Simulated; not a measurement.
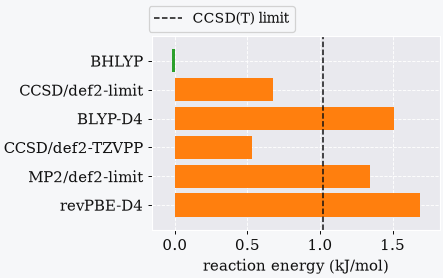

Electronic reaction energy of AlSiPH₅Cl (P[SiH2][AlH][Cl]) + AlSiH₅O ([OH][AlH][SiH3]) → AlSiPH₆O ([OH][AlH][SiH2]P) + AlSiH₄Cl ([SiH3][AlH][Cl]) (SMILES in brackets) at several levels (functionals in def2-TZVPP unless a basis is named), isolated molecules at PBE0-D4 triple-zeta geometries, minima by their frequencies, no zero-point or thermal terms. The line is frozen-core CCSD(T) at the basis limit (MP2 extrapolated from triple and quadruple zeta, plus CCSD(T) less MP2 in a smaller set). No dispersion term is added to BHLYP. The distance of CCSD/def2-TZVPP to the limit includes basis error.

Q: What range do the values span, the line included?

A: From 0.0 kJ/mol (BHLYP) to 1.7 kJ/mol (revPBE-D4).

Q: Give the values.

A:
```csv
level,kJ/mol,less CCSD(T) limit
BHLYP,0.0,−1.0
CCSD/def2-limit,0.7,−0.3
BLYP-D4,1.5,0.5
CCSD/def2-TZVPP,0.5,−0.5
MP2/def2-limit,1.3,0.3
revPBE-D4,1.7,0.7
CCSD(T) limit,1.0,0.0
```

Caveats: one conformer of each flexible molecule.
